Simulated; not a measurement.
## Lattice and modes of GaAs(1−x)Sb(x) (zinc blende start)

Aim: how do volume and zone-centre modes change with x in GaAs(1−x)Sb(x) (zinc blende start)?

Calculated with an electronic-structure code; DFT LDA, scalar-relativistic, plane waves, PAW; PAW set soft_1.

**1. Set-up**

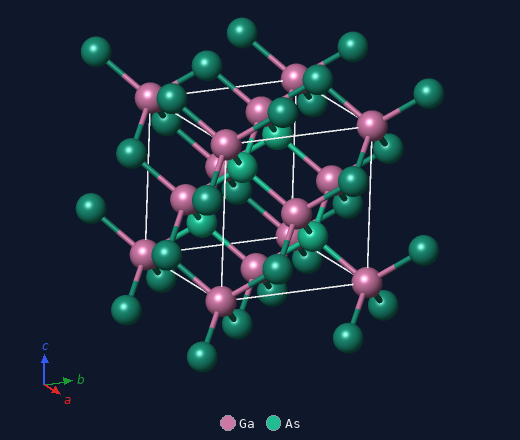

The cell as given, slightly off an axis (gallium pink, arsenic teal). Some periodic images of atoms are drawn too.

Structure file:

```cif
data_structure
_symmetry_space_group_name_H-M 'F-43m'
_symmetry_Int_Tables_number 216
_cell_length_a 5.6500
_cell_length_b 5.6500
_cell_length_c 5.6500
_cell_angle_alpha 90.000
_cell_angle_beta 90.000
_cell_angle_gamma 90.000
_cell_volume 180.36
loop_
_atom_site_label
_atom_site_type_symbol
_atom_site_symmetry_multiplicity
_atom_site_Wyckoff_symbol
_atom_site_fract_x
_atom_site_fract_y
_atom_site_fract_z
_atom_site_occupancy
Ga1 Ga 4 a 0.00000 0.00000 0.00000 1
As1 As 4 c 0.25000 0.75000 0.75000 1
```

**2. First relaxation: x = 0**

The cell for x = 0 and its atoms are relaxed from a typed start.

File input.yaml:

```yaml
crystal:
  lattice:
    - [5.65, 0.0, 0.0]
    - [0.0, 5.65, 0.0]
    - [0.0, 0.0, 5.65]
  atoms:
    - { symbol: Ga, position: [0.0, 0.0, 0.0] }
    - { symbol: Ga, position: [0.5, 0.5, 0.0] }
    - { symbol: Ga, position: [0.5, 0.0, 0.5] }
    - { symbol: Ga, position: [0.0, 0.5, 0.5] }
    - { symbol: As, position: [0.25, 0.25, 0.25] }
    - { symbol: As, position: [0.75, 0.75, 0.25] }
    - { symbol: As, position: [0.75, 0.25, 0.75] }
    - { symbol: As, position: [0.25, 0.75, 0.75] }
kpoints:
  mp_grid: { grid: [6, 6, 6], shift: [0.5, 0.5, 0.5] }
hamiltonian:
  xc: lda
  pseudopotentials: { kind: paw, paw: { folder: soft_1 }, xc_functional: pbe }
scf:
  occupations: { method: gaussian, width: 0.02 }
output:
  forces: true
  stress: true
  eigenvalues: true
relax:
  adjacent_minimum: "off"
  f_tol: 0.004
  max_steps: 80
  cell: { stress_tol: 0.04 }
```

Launch:

```console
dft run input.yaml --threads 4 --pin off --max-ram 16384MiB --backend cpu --events-out ev --progress --plain --runs-dir out
```

Numbers of over 12 decimals in the logs are rounded to 6 here.

The log of the run:

```text
Engine: dft, aarch64-unknown-linux-gnu
Pseudopotentials: kind: paw
Pseudopotential: Ga, paw, valence charge 13, recommended cutoff 420 eV (normal), soft_1/Ga.paw
Pseudopotential: As, paw, valence charge 15, recommended cutoff 420 eV (normal), soft_1/As.paw
Functional definition: SPW92
  exchange = slater_x
  correlation = pw_c
Crystal: 8 atoms, lattice volume = 180.362 Å³
[...]
- [5.603125, 0, 0]
    - [0, 5.603125, 0]
    - [0, 0, 5.603125]
  atoms:
    - { symbol: Ga, position: [0, 0, 0] }
    - { symbol: Ga, position: [0.5, 0.5, 0] }
    - { symbol: Ga, position: [0.5, 0, 0.5] }
    - { symbol: Ga, position: [0, 0.5, 0.5] }
    - { symbol: As, position: [0.25, 0.25, 0.25] }
    - { symbol: As, position: [0.750000, 0.750000, 0.25] }
    - { symbol: As, position: [0.750000, 0.25, 0.750000] }
    - { symbol: As, position: [0.25, 0.750000, 0.750000] }
[key lines of the parts left out:]
SCF converged after 6 iterations
Free energy (F): -33925.229016 eV
Fermi energy:    8.405541 eV
P = ⅓ Tr σ = 0.0100 GPa (0.100 kbar)
```

The job ended after 13 s (4 threads of Arm Neoverse V2, shared host; peak memory 0.56 GiB; 50 s of CPU time).

The steps of the relaxation:

```
step  energy less that of the first step (eV)  largest force component (eV/Å)  pressure (GPa)  volume (Å³)
   1                                   0.0000                          0.0000           -1.74       180.36
   2                                  -0.0249                          0.0000           -0.23       176.48
   3                                  -0.0253                          0.0000            0.01       175.91
  4*                                  -0.0246                          0.0000            0.01       175.91
```

Relaxation steps marked * repeat the geometry before them on a plane-wave basis chosen anew for their cell, so energy and pressure can jump there.

Forces are held to the 96 operations that the run works with; a distortion that breaks them can't arise in this run.

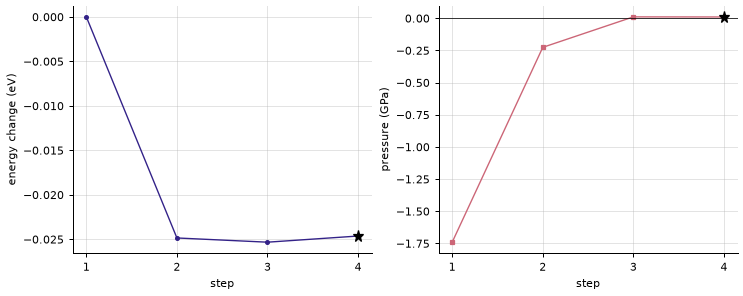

Energy and pressure along the relaxation. Stars mark steps on a basis chosen anew.

```
conventional cell, symmetrised  before  after  change
                         a (Å)   5.650  5.603  -0.8 %
                         b (Å)   5.650  5.603  -0.8 %
                         c (Å)   5.650  5.603  -0.8 %
              volume (Å³/atom)   22.55  21.99  -2.5 %
```

Final coordinates:

```cif
data_structure
_symmetry_space_group_name_H-M 'P 1'
_symmetry_Int_Tables_number 1
_cell_length_a 5.6031
_cell_length_b 5.6031
_cell_length_c 5.6031
_cell_angle_alpha 90.000
_cell_angle_beta 90.000
_cell_angle_gamma 90.000
_cell_volume 175.91
loop_
_atom_site_label
_atom_site_type_symbol
_atom_site_fract_x
_atom_site_fract_y
_atom_site_fract_z
_atom_site_occupancy
Ga1 Ga 0.00000 0.00000 0.00000 1
Ga2 Ga 0.50000 0.50000 0.00000 1
Ga3 Ga 0.50000 0.00000 0.50000 1
Ga4 Ga 0.00000 0.50000 0.50000 1
As5 As 0.25000 0.25000 0.25000 1
As6 As 0.75000 0.75000 0.25000 1
As7 As 0.75000 0.25000 0.75000 1
As8 As 0.25000 0.75000 0.75000 1
```

This step gave:

- pressure: 0.009979 GPa
- gap on the k-mesh: 1.103 eV
- volume per atom: 21.99 Å³

The relaxation ends at 21.99 Å³/atom.

**3. Relaxation of a member: x = 0**

The relaxation for x = 0 is finished with tight tolerances.

input.yaml, the sections that differ from step 2:

```yaml
crystal:
  lattice:
    - [5.6031254, 0.0, 0.0]
    - [0.0, 5.6031254, 0.0]
    - [0.0, 0.0, 5.6031254]
  atoms:
    - { symbol: Ga, position: [0.0, 0.0, 0.0] }
    - { symbol: Ga, position: [0.5, 0.5, 0.0] }
    - { symbol: Ga, position: [0.5, 0.0, 0.5] }
    - { symbol: Ga, position: [0.0, 0.5, 0.5] }
    - { symbol: As, position: [0.25, 0.25, 0.25] }
    - { symbol: As, position: [0.75, 0.75, 0.25] }
    - { symbol: As, position: [0.75, 0.25, 0.75] }
    - { symbol: As, position: [0.25, 0.75, 0.75] }
scf:
  occupations: { method: fixed }
relax:
  adjacent_minimum: "off"
  f_tol: 0.001
  max_steps: 60
  cell: { stress_tol: 0.01 }
# kpoints, hamiltonian, output: as in step 2
```

The log of the run:

```text
[...]
Crystal: 8 atoms, lattice volume = 175.910 Å³
Basis set: ecut = 420 eV, 3407 PW (Γ)
Bands: 68, of which v1, the nominal top of the filled ones, is band 56 counted from 1 (55 counted from 0)
Symmetry: 96 space group operations
[...]
k-points: 10 of 216 (time reversal used)
[...]
cell:  # Å, volume = 175.9305 Å³
    - [5.603341, 0, 0]
    - [0, 5.603341, 0]
    - [0, 0, 5.603341]
  atoms:
    - { symbol: Ga, position: [0, 0, 0] }
    - { symbol: Ga, position: [0.5, 0.5, 0] }
    - { symbol: Ga, position: [0.5, 0, 0.5] }
    - { symbol: Ga, position: [0, 0.5, 0.5] }
    - { symbol: As, position: [0.25, 0.25, 0.25] }
    - { symbol: As, position: [0.75, 0.75, 0.25] }
    - { symbol: As, position: [0.75, 0.25, 0.75] }
    - { symbol: As, position: [0.25, 0.75, 0.75] }
[key lines of the parts left out:]
SCF converged after 6 iterations
Free energy (F): -33925.229014 eV
Fermi energy:    7.852532 eV
P = ⅓ Tr σ = 0.0015 GPa (0.015 kbar)
```

The job ended after 9.5 s (4 threads; peak memory 0.54 GiB).

Little changed from the start: no atom moved by 0.005 Å and no cell edge by 0.1 %.

The forces vanish by symmetry.

**4. Zone-centre modes of the member: x = 0**

The zone-centre modes follow for x = 0. This cell is a multiple of the primitive cell of the parent lattice, whose zone-edge modes fold onto its centre.

input.yaml, the sections that differ from step 3:

```yaml
crystal:
  lattice:
    - [5.6033405074, 0.0, 0.0]
    - [0.0, 5.6033405074, 0.0]
    - [0.0, 0.0, 5.6033405074]
  atoms:
    - { symbol: Ga, position: [0.0, 0.0, 0.0] }
    - { symbol: Ga, position: [0.5, 0.5, 0.0] }
    - { symbol: Ga, position: [0.5, 0.0, 0.5] }
    - { symbol: Ga, position: [0.0, 0.5, 0.5] }
    - { symbol: As, position: [0.25, 0.25, 0.25] }
    - { symbol: As, position: [0.75, 0.75, 0.25] }
    - { symbol: As, position: [0.75, 0.25, 0.75] }
    - { symbol: As, position: [0.25, 0.75, 0.75] }
output:
  eigenvalues: true
phonons:
  method: dfpt
# kpoints, hamiltonian, scf: as in step 3
# relax: removed
```

The log of the run:

```text
[...]
Crystal: 8 atoms, lattice volume = 175.930 Å³
Basis set: ecut = 420 eV, 3407 PW (Γ), exchange–correlation on 80×80×80 points (8 copies of the dense FFT grid, shifted against one another)
Bands: 68, of which v1, the nominal top of the filled ones, is band 56 counted from 1 (55 counted from 0)
Symmetry: 96 space group operations
k-points: 63 of 216 (irreducible under 2 space group operations, time reversal used)
[...]
SCF iter   1: F=—  HF=-33925.845241 eV  |F-HF|=—  |Δ(HF+E_count)|=         —  Δρ=4.25e-2  dr2=2.01e0  ethr=3.10e-3  ⟨swp⟩=4.8  Hψ=13636  notcnv=0  defer=542
[...]
SCF iter  11: F=-33925.229016 eV  HF=-33925.229016 eV  |F-HF|=7.28e-12  |Δ(HF+E_count)|=  5.09e-11  Δρ=6.66e-8  dr2=5.62e-12  ethr=1.00e-12  ⟨swp⟩=12.0  Hψ=26326  notcnv=0
SCF 1 converged in 11 iterations: F = -33925.229016 eV  dr2 = 5.62e-12
[...]
DFPT response loops at Γ: preconditioner auto → Resta (q_TF=auto, 2.530 Å⁻¹)  ε∞=7.4 (no band partly filled); β = 1.00, the filter's whole step (`scf.mixing.beta` (0.50) is not read by the response loops at its default; to damp them type it under 1.00, their step now; it binds the ground state too); Broyden in place of MSR1
SCF converged after 11 iterations
Free energy (F): -33925.229016 eV
[...]
Internal energy: -33925.229016 eV  (E = F + TS)
E sigma→0 (E₀):  -33925.229016 eV
Fermi energy:    7.852532 eV
[...]
--- Band table (eV; the first three rows and the last of 63) ---
  k-point 0: bands = [... 52 lower, 5.2721, 6.7199, 7.8525, 7.8525, 9.3198, 9.4224, 9.4224, 9.4224, ... 8 higher]
  k-point 1: bands = [... 52 lower, 5.5036, 5.5199, 7.2864, 7.3730, 9.5448, 10.0981, 10.0981, 10.1827, ... 8 higher]
  k-point 2: bands = [... 52 lower, 5.7566, 5.9508, 6.5156, 6.5751, 9.8790, 10.3878, 11.0771, 11.2744, ... 8 higher]
  k-point 62: bands = [... 52 lower, 5.7566, 5.9508, 6.5156, 6.5751, 9.8790, 10.3878, 11.0771, 11.2744, ... 8 higher]
--- Phonons (Γ-DFPT): 2 representative perturbations + reference, on 63 of 216 k-points (Σ response iterations 8) ---
  k mesh reduced under 2 symmetry operations, with k and −k counted as one. Each operation leaves every solved perturbation unchanged. A smaller set is not used because it would not reduce the number of displacements times k-points to solve
  ASR residual: 6.841e-5 → 0.000e0 eV/Å²; symmetrization residual: 9.277e-6 eV/Å²
  ASR residual per site (eV/Å²): 6.84e-5 6.84e-5 6.84e-5 6.84e-5 4.85e-5 4.85e-5 4.85e-5 4.85e-5
  Γ frequencies (cm⁻¹): 0.00 0.00 0.00 75.38 75.38 75.38 75.38 75.38 75.38 220.83 220.83 220.83 236.03 236.03 236.03 253.60 253.60 253.60 253.60 253.60 253.60 268.74 268.74 268.74
  non-analytic LO–TO correction: not included (Born effective charges unavailable; polar crystals: no LO–TO splitting at Γ)
```

It took 77 s on 4 threads; peak memory 2.5 GiB; 5 min of CPU time.

The column dr2 measures how far the density is from self-consistency, as an energy; F and HF (Harris–Foulkes) agree once it is small.

This step gave:

- sum-rule residual before enforcement: 6.84e-5 eV/Å²
- highest mode at the zone centre of this cell (no LO-TO term): 268.7 cm⁻¹
- lowest mode at the zone centre of this cell, translations apart: 75.38 cm⁻¹

Without the LO-TO term. Patterns of degenerate modes are one choice out of their space. The modes at Γ (shares of kinetic energy by element, %):

```
mode  frequency (cm⁻¹)  Ga %  As %
   1               0.0    48    52
   2               0.0    48    52
   3               0.0    48    52
   4              75.4    56    44
   5              75.4    56    44
   6              75.4    56    44
   7              75.4    56    44
   8              75.4    56    44
   9              75.4    56    44
  10             220.8     0   100
  11             220.8     0   100
  12             220.8     0   100
  13             236.0   100     0
  14             236.0   100     0
  15             236.0   100     0
  16             253.6    44    56
  17             253.6    44    56
  18             253.6    44    56
  19             253.6    44    56
  20             253.6    44    56
  21             253.6    44    56
  22             268.7    52    48
  23             268.7    52    48
  24             268.7    52    48
```

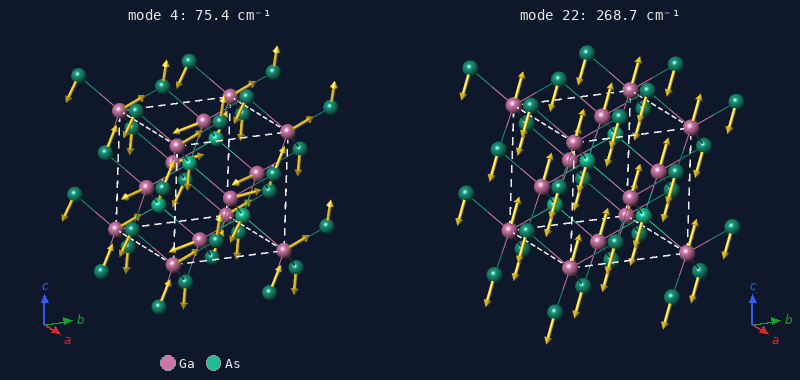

Displacement patterns of modes 4 and 22 at Γ; arrows are exaggerated. Some periodic images of atoms are drawn too.

Without the field, and with the three translations set apart, the lowest mode of the cell is real, 75.4 cm⁻¹, and the highest lies at 268.7 cm⁻¹.

**5. First relaxation: x = 1**

The cell for x = 1 and its atoms are relaxed from a typed start.

System of this step: GaSb. It takes space group F-43m (No. 216, cubic). The conventional cell has a = 6.100 Å, b = 6.100 Å, c = 6.100 Å, α = 90.00°, β = 90.00°, γ = 90.00°. Nearest to Ga lie 4 Sb at 2.64 Å. Sb has 4 Ga at 2.64 Å nearest. Farther neighbours are not listed.

File input.yaml:

```yaml
crystal:
  lattice:
    - [6.1, 0.0, 0.0]
    - [0.0, 6.1, 0.0]
    - [0.0, 0.0, 6.1]
  atoms:
    - { symbol: Ga, position: [0.0, 0.0, 0.0] }
    - { symbol: Ga, position: [0.5, 0.5, 0.0] }
    - { symbol: Ga, position: [0.5, 0.0, 0.5] }
    - { symbol: Ga, position: [0.0, 0.5, 0.5] }
    - { symbol: Sb, position: [0.25, 0.25, 0.25] }
    - { symbol: Sb, position: [0.75, 0.75, 0.25] }
    - { symbol: Sb, position: [0.75, 0.25, 0.75] }
    - { symbol: Sb, position: [0.25, 0.75, 0.75] }
kpoints:
  mp_grid: { grid: [6, 6, 6], shift: [0.5, 0.5, 0.5] }
hamiltonian:
  xc: lda
  pseudopotentials: { kind: paw, paw: { folder: soft_1 }, xc_functional: pbe }
scf:
  occupations: { method: gaussian, width: 0.02 }
output:
  forces: true
  stress: true
  eigenvalues: true
relax:
  adjacent_minimum: "off"
  f_tol: 0.004
  max_steps: 80
  cell: { stress_tol: 0.04 }
```

The log of the run:

```text
[...]
Crystal: 8 atoms, lattice volume = 226.981 Å³
Basis set: ecut = 420 eV, 4385 PW (Γ)
Bands: 68, of which v1, the nominal top of the filled ones, is band 56 counted from 1 (55 counted from 0)
Symmetry: 96 space group operations
[...]
k-points: 10 of 216 (time reversal used)
[...]
- [0, 6.050023, 0]
    - [0, 0, 6.050023]
  atoms:
    - { symbol: Ga, position: [0, 0, 0] }
    - { symbol: Ga, position: [0.500000, 0.500000, 0] }
    - { symbol: Ga, position: [0.500000, 0, 0.500000] }
    - { symbol: Ga, position: [0, 0.500000, 0.500000] }
    - { symbol: Sb, position: [0.250000, 0.250000, 0.250000] }
    - { symbol: Sb, position: [0.750000, 0.750000, 0.250000] }
    - { symbol: Sb, position: [0.750000, 0.250000, 0.750000] }
    - { symbol: Sb, position: [0.250000, 0.750000, 0.750000] }
[key lines of the parts left out:]
SCF converged after 6 iterations
Free energy (F): -40172.489175 eV
Fermi energy:    8.080766 eV
P = ⅓ Tr σ = -0.0359 GPa (-0.359 kbar)
```

Wall time 16 s (4 threads); peak memory 0.63 GiB; 63 s of CPU time.

The steps of the relaxation:

```
step  energy less that of the first step (eV)  largest force component (eV/Å)  pressure (GPa)  volume (Å³)
   1                                   0.0000                          0.0000           -1.33       226.98
   2                                  -0.0183                          0.0000            0.76       218.41
   3                                  -0.0247                          0.0000           -0.04       221.45
  4*                                  -0.0241                          0.0000           -0.04       221.45
```

Relaxation steps marked * repeat the geometry before them on a plane-wave basis chosen anew for their cell, so energy and pressure can jump there.

Forces are held to the 96 operations that the run works with; a distortion that breaks them can't arise in this run.

```
conventional cell, symmetrised  before  after  change
                         a (Å)   6.100  6.050  -0.8 %
                         b (Å)   6.100  6.050  -0.8 %
                         c (Å)   6.100  6.050  -0.8 %
              volume (Å³/atom)   28.37  27.68  -2.4 %
```

The relaxation ends at 27.68 Å³/atom.

**6. A member of the series: x = 1**

The relaxation for x = 1 is finished with tight tolerances.

input.yaml, the sections that differ from step 5:

```yaml
crystal:
  lattice:
    - [6.0500228877, 0.0, 0.0]
    - [0.0, 6.0500228877, 0.0]
    - [0.0, 0.0, 6.0500228877]
  atoms:
    - { symbol: Ga, position: [0.0, 0.0, 0.0] }
    - { symbol: Ga, position: [0.5, 0.5, 0.0] }
    - { symbol: Ga, position: [0.5, 0.0, 0.5] }
    - { symbol: Ga, position: [0.0, 0.5, 0.5] }
    - { symbol: Sb, position: [0.25, 0.25, 0.25] }
    - { symbol: Sb, position: [0.75, 0.75, 0.25] }
    - { symbol: Sb, position: [0.75, 0.25, 0.75] }
    - { symbol: Sb, position: [0.25, 0.75, 0.75] }
scf:
  occupations: { method: fixed }
relax:
  adjacent_minimum: "off"
  f_tol: 0.001
  max_steps: 60
  cell: { stress_tol: 0.01 }
# kpoints, hamiltonian, output: as in step 5
```

The log of the run:

```text
[...]
Crystal: 8 atoms, lattice volume = 221.448 Å³
Basis set: ecut = 420 eV, 4385 PW (Γ)
Bands: 68, of which v1, the nominal top of the filled ones, is band 56 counted from 1 (55 counted from 0)
Symmetry: 96 space group operations
[...]
k-points: 10 of 216 (time reversal used)
[...]
- [6.048723, 0, 0]
    - [0, 6.048723, 0]
    - [0, 0, 6.048723]
  atoms:
    - { symbol: Ga, position: [0, 0, 0] }
    - { symbol: Ga, position: [0.500000, 0.500000, 0] }
    - { symbol: Ga, position: [0.500000, 0, 0.500000] }
    - { symbol: Ga, position: [0, 0.500000, 0.500000] }
    - { symbol: Sb, position: [0.250000, 0.250000, 0.250000] }
    - { symbol: Sb, position: [0.75, 0.75, 0.250000] }
    - { symbol: Sb, position: [0.75, 0.250000, 0.75] }
    - { symbol: Sb, position: [0.250000, 0.75, 0.75] }
[key lines of the parts left out:]
SCF converged after 7 iterations
Free energy (F): -40172.489187 eV
Fermi energy:    7.821048 eV
P = ⅓ Tr σ = 0.0000 GPa (0.000 kbar)
```

It took 16 s on 4 threads; peak memory 0.62 GiB.

Little changed from the start: no atom moved by 0.005 Å and no cell edge by 0.1 %.

The forces vanish by symmetry.

[end of part 1 of 2]

[Logs are printed without paths, hosts, clocks, repeated set-up lines and the standing remarks that a program may print on its own settings, such as how far it seeks lower states.]

[Hosts, paths, dates, database ids (printed as entryN), source tags and the programs' standing remarks are cut or masked in the printed files.]
